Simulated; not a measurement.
CmPt₂: density-of-states calculation (part 1 of 2)

System: CmPt₂ (Fd-3m, 6 atoms in the cell).
Method: DFT PBE+U by linear response, scalar-relativistic, plane waves, PAW, spin-polarised.

It belongs to a series of runs on one base structure; here: U by linear-response. Figures and captions count atoms from 1; the log counts them from 0 in places.

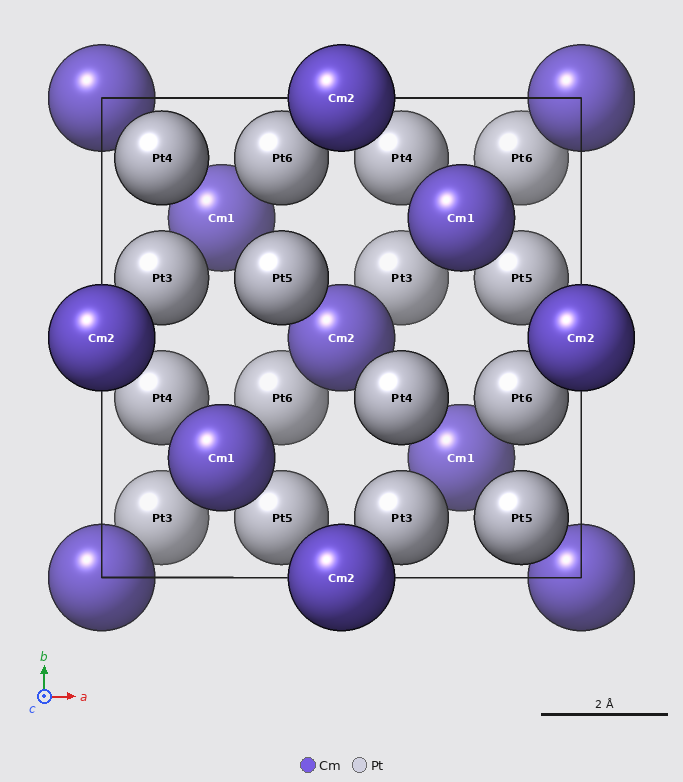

Fig. 1: The structure as given in the input (spheres-only view of the cell 4 times as large as that of the calculation, set on its symmetry axes, along the c axis; atoms are numbered from 1 in the order of the input).

**The input**
```yaml
crystal:
  lattice:
    - [0.0, 3.8125026785, 3.8125026785]
    - [3.8125026785, 0.0, 3.8125026785]
    - [3.8125026785, 3.8125026785, 0.0]
  atoms:
    - { symbol: Cm, position: [0.75, 0.75, 0.75], spin: 7.0 }
    - { symbol: Cm, position: [0.5, 0.5, 0.5], spin: 7.0 }
    - { symbol: Pt, position: [0.125, 0.125, 0.125] }
    - { symbol: Pt, position: [0.625, 0.125, 0.125] }
    - { symbol: Pt, position: [0.125, 0.625, 0.125] }
    - { symbol: Pt, position: [0.125, 0.125, 0.625] }
basis:
  ecutwfc: 420
  ecutrho_ratio: 4
kpoints:
  mp_grid: { grid: [6, 6, 6] }
hamiltonian:
  xc: pbe
  hubbard:
    sites: [{ species: Cm, l: f, u_eff: linear-response }]
    lr: { qmesh: [1, 1, 1] }
scf:
  occupations: { method: gaussian, width: 0.05 }
output:
  forces: true
  stress: true
  eigenvalues: true
  populations: true
  hubbard: { sites: [{ species: Cm, l: f }] }
  dos: { projected: true, de: 0.02 }
  write_density: true
  write_potential: true
  elf: true
  volumetric_format: npy
magnetization:
  spin_polarized: true
```

Run as:
```bash
dft run input.yaml --threads 8 --pin off --max-ram 12288MiB --backend cpu --events-out ev --progress --plain --runs-dir out
```

**What the program printed**
```
Warning: output.stress: scf.convergence.dr2_threshold = 1e-7 eV (the SCF's general default) is looser than the 6e-10 eV advised for a printed stress (1e-10 eV for each atom of the cell: 6). What an SCF threshold leaves in a stress goes as its square root, and in the free energy as the threshold itself, and one threshold admits the most on a small cell: of the crystals measured, under no hybrid functional and no lock of the moments, on runs that ended without the residual-converged pass, on stresses that held no estimate of that error, the worst erred by over 100 MPa in a component at 1e-7 eV an atom and by under 5 at 1e-10. Set scf.convergence.dr2_threshold to 6e-10 eV or tighter. The threshold is an SCF's pass mark: one that does not reach it within its budget of iterations ends unconverged, or closes short of it on a stop that the run arms, and scf.convergence.dr2_threshold's page says what that costs each kind of run
Cm: projections on atomic orbitals take those of the free atom [Xe 4f14 5d10] 5f7 6s2 6p6 6d1 7s2, of charge +0.00 (hamiltonian.pseudopotentials.projection_atoms); the dataset's partial waves leave at most 1.5e-4 of an orbital's norm unspanned inside its sphere
Pt: projections on atomic orbitals take those of the free atom [Kr 4d10 4f14] 5s2 5p6 5d9 6s1, of charge +0.00 (hamiltonian.pseudopotentials.projection_atoms); the dataset's partial waves leave at most 9.1e-5 of an orbital's norm unspanned inside its sphere
Engine: dft, aarch64-unknown-linux-gnu
Pseudopotentials: kind: paw
Pseudopotential: Cm, paw, valence charge 18, recommended cutoff 420 eV (normal), Cm.paw
Pseudopotential: Pt, paw, valence charge 18, recommended cutoff 420 eV (normal), Pt.paw
Functional definition: PBE
  parameter kappa = 0.804
  parameter beta = 0.06672455060314922
  exchange = pbe_x(kappa = kappa, mu = beta*pi^2/3)
  correlation = pbe_c(beta = beta)
davidson cushion auto → off  (block headroom 13 ≥ Hubbard manifold empty extent 7; pin scf.eigensolver.cushion to override)
LR-U cycle 1: input U_eff = [0.000, 0.000] eV
Crystal: 6 atoms, lattice volume = 110.831 Å³
Basis set: ecut = 420 eV, 2109 PW (Γ), exchange–correlation on 80×80×80 points (8 copies of the dense FFT grid, shifted against one another)
Bands: 74, of which v1, the nominal top of the filled ones, is band 54 counted from 1 (53 counted from 0)
Symmetry: 48 space group operations
Space group: Fd-3m (ITA 227), of the structure as read, at distance tolerance 4.8e-5 Å
Magnetic group: BNS 227.128 (UNI 1630), of the structure as read, at distance tolerance 4.8e-5 Å
k-points: 16 of 216
Non-local potential: Cm, projectors of the file, l = 0: 3, l = 1: 2, l = 2: 2, l = 3: 3
Non-local potential: Pt, projectors of the file, l = 0: 3, l = 1: 2, l = 2: 2, l = 3: 1
PAW form: soft (Blöchl's): semilocal exchange-correlation on the pseudo side does not see the compensation charge
PAW one-centre angular grid: Cm, 590 points (default); XC on 64 Gauss nodes
PAW one-centre angular grid: Pt, 590 points (default); XC on 64 Gauss nodes
Initial density: superposition of atomic densities (chi_scale 0.1, normalization cell, long waves kept (reshape's long-wave potential 0.00 eV rms))
Starting moments: Σ|m| = 14 μB on 2 of 6 sites
Initial wavefunctions: pseudopotential atomic-orbital guess
Functional: x = pbe(κ = 0.804, μ = 0.2195149727645171), c = pbe(β = 0.06672455060314922)
SCF iter   1: F=—  HF=-82529.011901 eV  |F-HF|=—  |Δ(HF+E_count)|=         —  Δρ=5.15e-1 (↑2.30e-1 ↓5.15e-1)  dr2=1.11e3  dr2_m=3.57e1  M=1.018 μB ∫|m|=2.592 μB  β_m=0.30  ethr=1.00e-1  ⟨swp⟩=4.5  Hψ=6001  notcnv=0
preconditioner: auto → Kerker (q_TF=auto, 2.717 Å⁻¹)  [metal: Δε(μ)=0.022 eV  Ē_g=9.556 eV  σ=0.050 eV  W_gap=0.24  n_scr=26 (ndim 8)  ℏωp=29.9 eV  f_vac=0.000  D(μ)=4.32/eV (n_scr^D=26)]
spin=Collinear: Kerker preconditioning applied to the charge; magnetization (m = ρ↑ − ρ↓) channel mixes plain (no charge-response kernel on spin).
SCF iter   2: F=—  HF=-82515.674211 eV  |F-HF|=—  |Δ(HF+E_count)|=    1.33e1  Δρ=3.53e-1 (↑3.53e-1 ↓2.50e-1)  dr2=4.92e2  dr2_m=3.46e0  M=6.578 μB ∫|m|=6.590 μB  β_m=0.30  ethr=1.00e-1  ⟨swp⟩=4.6  Hψ=6193  notcnv=0  defer=3
SCF iter   3: F=—  HF=-82484.810999 eV  |F-HF|=—  |Δ(HF+E_count)|=    3.09e1  Δρ=2.14e-1 (↑9.23e-2 ↓2.14e-1)  dr2=1.72e1  dr2_m=2.35e1  M=13.294 μB ∫|m|=13.346 μB  β_m=1.00  ethr=1.00e-1  ⟨swp⟩=3.1  Hψ=5250  notcnv=0
iter 4 solved again at ethr=6.95e-4 eV; its pass at ethr=1.59e-2 eV (dr2=7.51e-1 eV) is discarded
SCF iter   4: F=—  HF=-82475.466596 eV  |F-HF|=—  |Δ(HF+E_count)|=    9.34e0  Δρ=4.52e-2 (↑2.17e-2 ↓4.52e-2)  dr2=7.67e-1  dr2_m=1.02e0  M=13.836 μB ∫|m|=13.861 μB  β_m=1.00  ethr=6.95e-4  ⟨swp⟩=4.7  Hψ=10687  notcnv=0  defer=10
SCF iter   5: F=—  HF=-82478.461514 eV  |F-HF|=—  |Δ(HF+E_count)|=    2.99e0  Δρ=1.22e-2 (↑1.22e-2 ↓4.93e-3)  dr2=2.55e-1  dr2_m=2.29e-2  M=13.746 μB ∫|m|=13.752 μB  β_m=0.30  ethr=6.95e-4  ⟨swp⟩=3.9  Hψ=6211  notcnv=0  defer=2
Mixer restart at iter 5: flushing history
spin-set hold released at iteration 5 (site moments contracting): the magnetisation degrees of freedom join the quasi-Newton model from the next iteration; the mixer history was flushed
SCF iter   6: F=—  HF=-82483.007866 eV  |F-HF|=—  |Δ(HF+E_count)|=    4.55e0  Δρ=9.16e-3 (↑7.63e-3 ↓9.16e-3)  dr2=1.50e-1  dr2_m=5.07e-2  M=14.022 μB ∫|m|=14.026 μB  β_m=0.65  ethr=2.36e-4  ⟨swp⟩=3.8  Hψ=5899  notcnv=0  defer=1
SCF iter   7: F=—  HF=-82486.904208 eV  |F-HF|=—  |Δ(HF+E_count)|=    3.90e0  Δρ=2.64e-2 (↑1.36e-2 ↓2.64e-2)  dr2=2.58e0  dr2_m=6.44e-2  M=13.699 μB ∫|m|=13.714 μB  β_m=0.51  ethr=1.39e-4  ⟨swp⟩=4.5  Hψ=7584  notcnv=0  defer=4
SCF iter   8: F=—  HF=-82486.658604 eV  |F-HF|=—  |Δ(HF+E_count)|=   2.46e-1  Δρ=2.28e-3 (↑1.65e-3 ↓2.28e-3)  dr2=1.18e-2  dr2_m=3.88e-4  M=14.030 μB ∫|m|=14.040 μB  β_m=0.66  ethr=1.39e-4  ⟨swp⟩=4.2  Hψ=6646  notcnv=0
SCF iter   9: F=—  HF=-82486.658465 eV  |F-HF|=—  |Δ(HF+E_count)|=   1.39e-4  Δρ=8.81e-4 (↑5.86e-4 ↓8.81e-4)  dr2=1.65e-3  dr2_m=6.77e-5  M=14.029 μB ∫|m|=14.038 μB  β_m=0.83  ethr=1.10e-5  ⟨swp⟩=2.5  Hψ=4662  notcnv=0
SCF iter  10: F=—  HF=-82486.658394 eV  |F-HF|=—  |Δ(HF+E_count)|=   7.12e-5  Δρ=2.02e-4 (↑1.55e-4 ↓2.02e-4)  dr2=1.91e-4  dr2_m=2.26e-6  M=14.026 μB ∫|m|=14.036 μB  β_m=0.90  ethr=1.53e-6  ⟨swp⟩=3.0  Hψ=4753  notcnv=0
SCF iter  11: F=—  HF=-82486.658426 eV  |F-HF|=—  |Δ(HF+E_count)|=   3.15e-5  Δρ=1.58e-4 (↑8.06e-5 ↓1.58e-4)  dr2=1.08e-4  dr2_m=2.17e-6  M=14.026 μB ∫|m|=14.036 μB  β_m=0.95  ethr=1.77e-7  ⟨swp⟩=2.9  Hψ=4327  notcnv=0
SCF iter  12: F=—  HF=-82486.658418 eV  |F-HF|=—  |Δ(HF+E_count)|=   7.95e-6  Δρ=5.95e-5 (↑2.70e-5 ↓5.95e-5)  dr2=1.16e-5  dr2_m=3.78e-7  M=14.025 μB ∫|m|=14.035 μB  β_m=0.84  ethr=1.00e-7  ⟨swp⟩=2.2  Hψ=4109  notcnv=0
SCF iter  13: F=—  HF=-82486.658416 eV  |F-HF|=—  |Δ(HF+E_count)|=   1.53e-6  Δρ=1.65e-5 (↑1.19e-5 ↓1.65e-5)  dr2=2.63e-7  dr2_m=1.77e-7  M=14.025 μB ∫|m|=14.035 μB  β_m=0.92  ethr=1.07e-8  ⟨swp⟩=3.0  Hψ=4519  notcnv=0
SCF iter  14: F=—  HF=-82486.658416 eV  |F-HF|=—  |Δ(HF+E_count)|=   7.01e-8  Δρ=3.94e-6 (↑2.03e-6 ↓3.94e-6)  dr2=1.68e-8  dr2_m=5.77e-9  M=14.025 μB ∫|m|=14.035 μB  β_m=0.96  ethr=2.43e-10  ⟨swp⟩=3.7  Hψ=5153  notcnv=0
SCF iter  15: F=—  HF=-82486.658416 eV  |F-HF|=—  |Δ(HF+E_count)|=   6.53e-9  Δρ=5.11e-7 (↑4.43e-7 ↓5.11e-7)  dr2=9.08e-10  dr2_m=3.70e-11  M=14.025 μB ∫|m|=14.035 μB  β_m=0.98  ethr=1.56e-11  ⟨swp⟩=3.1  Hψ=4845  notcnv=0
SCF iter  16: F=—  HF=-82486.658416 eV  |F-HF|=—  |Δ(HF+E_count)|=  2.91e-10  Δρ=1.70e-7 (↑1.22e-7 ↓1.70e-7)  dr2=1.46e-10  dr2_m=1.49e-12  M=14.025 μB ∫|m|=14.035 μB  β_m=0.99  ethr=2.33e-12 (applied; sched 1.00e-12)  ⟨swp⟩=2.6  Hψ=4162  notcnv=0
SCF iter  17: F=-82486.658416 eV  HF=-82486.658416 eV  |F-HF|=2.91e-11  |Δ(HF+E_count)|=  2.91e-11  Δρ=3.83e-8 (↑3.54e-8 ↓3.83e-8)  dr2=7.05e-12  dr2_m=5.29e-14  M=14.025 μB ∫|m|=14.035 μB  ethr=2.33e-12 (applied; sched 1.00e-12)  ⟨swp⟩=2.0  Hψ=4096  notcnv=0
SCF 1 converged in 17 iterations: F = -82486.658416 eV  dr2 = 7.05e-12
  greatest PAW one-centre occupation: 1.000 electrons in one spin orbital (limit 2), on the Pt atom at site 5 (counted from 0), in its partial waves of l = 0
LR-U reference ψ shed before the perturbed-orbit SCFs — 0.08 GiB of wavefunction and exchange-operator storage released
NSCF: frozen V_eff on 16 k-points
NSCF: frozen V_eff on 16 k-points
DFPT response loops at q = (0, 0, 0) (fractional): preconditioner auto → Kerker (q_TF=auto, 2.717 Å⁻¹) (partly filled bands, converged f_vac=0.000); β = 1.00, the filter's whole step (`scf.mixing.beta` (0.30) is not read by the response loops under this deck's `scf.mixing.preconditioner`; to damp them name `kerker` or `kerker_dos`, under which they read `scf.mixing.beta`, and type it under 1.00, their step now; both keys bind the ground state too); Broyden in place of MSR1
LR-U cycle 1: largest |computed − input| of the U and V asked for = 3.5863 eV
LR-U result after 1 cycle(s), on the 1×1×1 q mesh at shift [0, 0, 0]:
  orbit [0, 1]: n₀ = 7.2178, χ₀ = -0.2447 eV⁻¹, χ = -0.1303 eV⁻¹, U = 3.586 eV (written back: yes)
  q = [0.0000, 0.0000, 0.0000], weight 1.0000: sites [0] shifted on 16 pairs of k-points with 74 bands, 8 passes, the loops' stops and last bands leave some 4.0e-5 eV⁻¹ in χ
```

Time and hardware: the run behind this (6 atoms in its input) took 22 s (wall time) on 8 threads of Arm Neoverse V2. The host was shared, so the time is rough. The program was a development build.
